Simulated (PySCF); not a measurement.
## Electronic structure of CHBN (doublet) in real space

Input

```
import pyscf.grad
from pyscf import gto, dft

mol = gto.M(
    atom=[
    ('C', (-2.709107, -1.307021, 1.019183)),
    ('B', (-1.586045, -0.942508, 0.121093)),
    ('N', (-3.654689, -1.589560, 1.651954)),
    ('H', (-0.411609, -0.768492, 0.222825)),
],
    verbose=3,
    basis='def2-tzvpd',
    max_memory=3720,
    spin=1,
)

ks = dft.UKS(mol, xc='pbe0')
ks = ks.density_fit(auxbasis='def2-universal-jkfit')
ks.grids.level = 3
ks.max_cycle = 100
ks.conv_tol = 1e-09
ks.kernel()
if not ks.converged:
    ks = ks.newton().run(ks.mo_coeff, ks.mo_occ)
for _ in range(3):
    mo, _, stable, _ = ks.stability(return_status=True)
    if stable:
        break
    ks.kernel(ks.make_rdm1(mo, ks.mo_occ))

energy = ks.e_tot
print(f'total energy: {energy:.8f} hartree')
grad = ks.Gradients().kernel()
dip = ks.dip_moment()
pop, q = ks.mulliken_pop()
```

Command:

```sh
OMP_NUM_THREADS=2 python run.py
```

Geometry: B3LYP-D3(BJ)/def2-SVP.

Computed with Gaussian-basis quantum chemistry of an isolated molecule with PySCF, energy and nuclear gradient, functional PBE0 in PySCF.

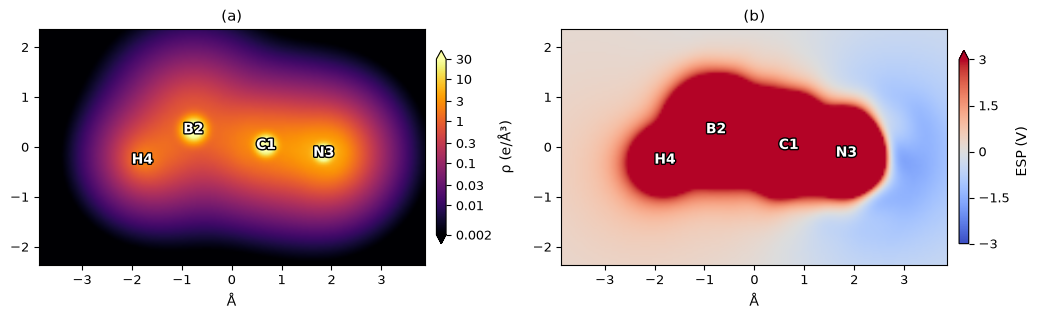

Figure 1. (a) electron density; (b) molecular electrostatic potential on the molecular plane.

Question: What does the map show?

Answer: The plane passes through C, B, N and H nuclei. C–N (1.17 Å): ρ is about 3.6 e/Å³ halfway. C–B (1.48 Å): the density is about 1.6 e/Å³ at the midpoint. B–H (1.19 Å): ρ is about 1.3 e/Å³ halfway. Outside the dense part of the molecule the potential is most negative (−1.7 V) near N3.

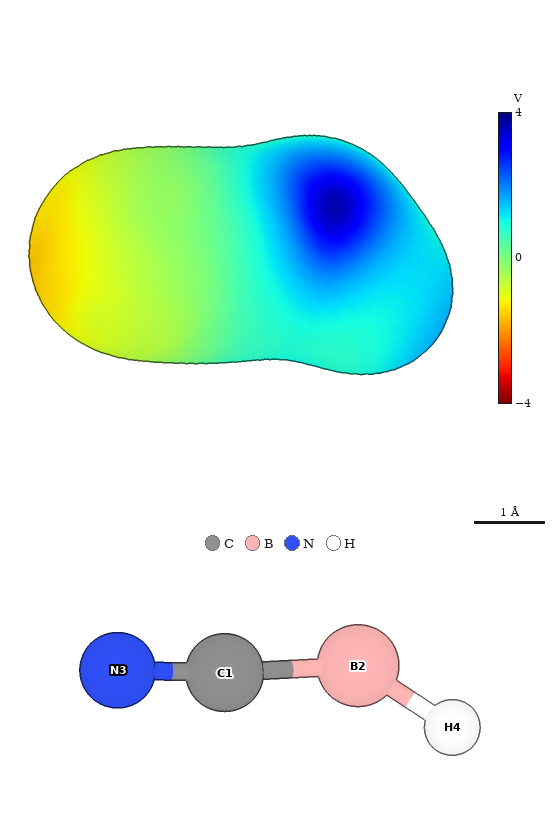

Figure 2. The electrostatic potential painted on the density surface at 0.004 e/bohr³, seen at a tilt; the colour scale runs from red (negative) to blue (positive). The bare structure is drawn below in the same view.

Question: Which sites attract a positive test charge, and which a negative one?

Answer: A positive charge is drawn to the negative regions and a negative charge to the positive ones. The most negative region (about −1.5 V, or −35 kcal/mol for a unit charge) lies over N3, the most positive (about +3.6 V, or +83 kcal/mol for a unit charge) over B2. N3 is the likeliest acceptor of a hydrogen bond.

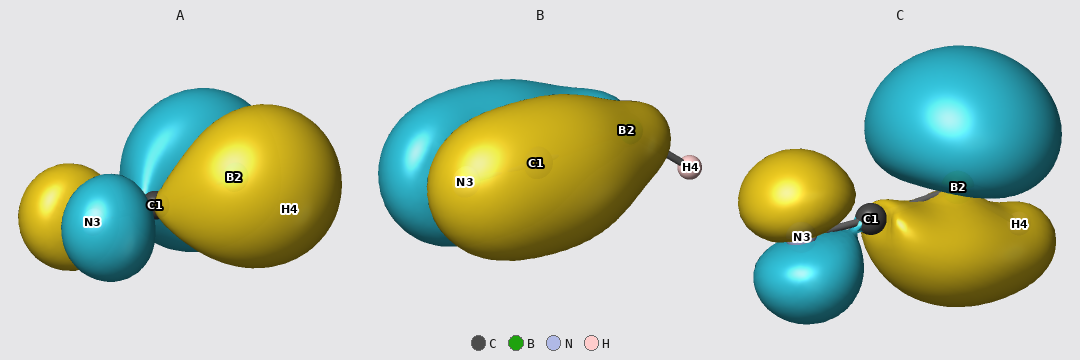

Figure 3. Three frontier orbitals at ±0.1 Å⁻³ᐟ² (yellow and cyan are the two phases), in no order.

Question: Order the three orbitals by energy and name them. All are α orbitals.

Answer: B is the HOMO−1 (α) (−10.71 eV). By Hirshfeld shares it lies mainly on N3 (about 50 %) and C1 (about 45 %); it changes sign across the molecular plane (π type); π-bonding across C1–N3. C is the HOMO (α) (−6.96 eV). By Hirshfeld shares it lies mainly on B2 (about 65 %), N3 (about 15 %), C1 (about 10 %) and H4 (about 5 %); it is symmetric in the molecular plane (an in-plane orbital: σ, lone-pair or in-plane π type). A is the LUMO (α) (−3.74 eV). Its weight (Hirshfeld) is mainly on B2 (about 60 %), N3 (about 20 %) and C1 (about 15 %); it changes sign across the molecular plane (π type); π-antibonding (a node) across C1–N3.

Question: What is the gap between the highest occupied and lowest empty α orbitals?

Answer: 3.22 eV between the orbital energies.

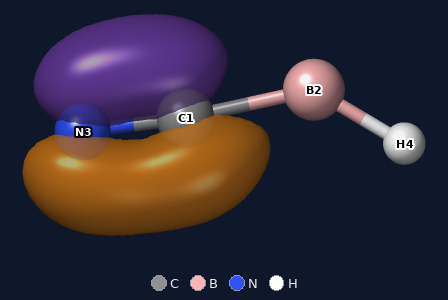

Figure 4. The HOMO (β) at ±0.2 Å⁻³ᐟ² (orange and purple are the two phases), seen across its widest extent.

Question: What is the character of this orbital?

Answer: Its weight (Hirshfeld) is mainly on N3 (about 45 %) and C1 (about 45 %); it is symmetric in the molecular plane (an in-plane orbital: σ, lone-pair or in-plane π type). Its energy is −10.29 eV.

Time and hardware: the PySCF run behind this (4 atoms in its input) took 40 s of wall time on 2 threads of Arm Neoverse V2. The host was shared with other jobs, which can slow a run.
